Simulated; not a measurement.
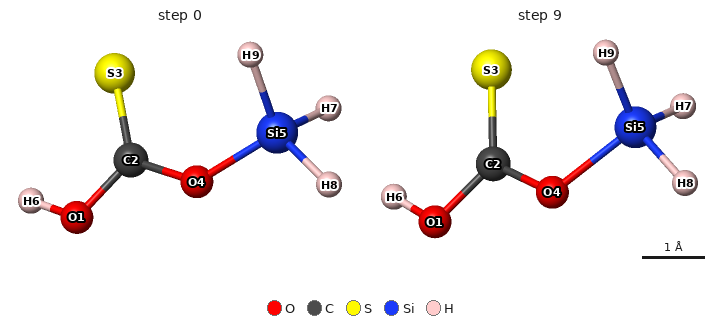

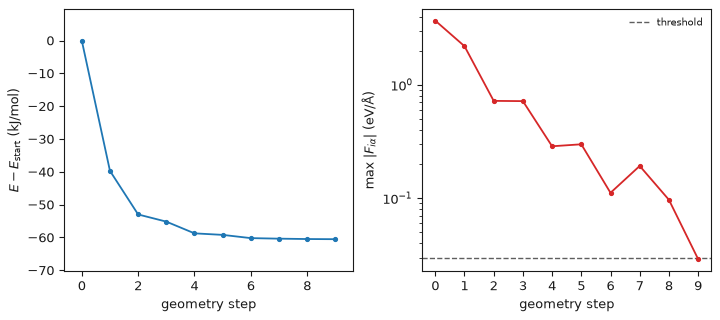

First and last geometry of a relaxation of CH₄O₂SSi (coarse preliminary run), with the history of the run. Style: ball-and-stick. Shown at a tilt.

The start comes from a force field.

Computed with RKS PBE-D4/def2-SVP. Settings: force threshold 0.03 eV/Å; at most 200 steps.

### Read the history and describe the run.

It converged. Over 9 geometry steps the energy falls by 60.5 kJ/mol. Largest force component: 3.7 eV/Å at the start, 0.029 eV/Å at the end. The atom that moves furthest after the best rigid fit is S3 (0.31 Å). By element the largest moves are S 0.31 Å, O 0.20 Å, H 0.14 Å, Si 0.11 Å, C 0.08 Å. Among the contacts that change: S3–Si5 3.475 → 3.120 Å, O4–Si5 1.605 → 1.744 Å, O1–C2 1.277 → 1.338 Å, C2–S3 1.623 → 1.664 Å. Among the angles between lasting bonds that change: C2–O4–Si5 133.6° → 118.6°, O4–Si5–H8 111.8° → 100.4°, O1–C2–S3 117.8° → 124.7°.

Timing: the run behind this (9 atoms in its input) needed 14 s on 4 threads of Arm Neoverse V1. Launch command: `dft run in.yaml --threads 4 --pin off --events-out ev --progress --plain --max-ram 10444MiB`. The host was shared, and the program was a development build.
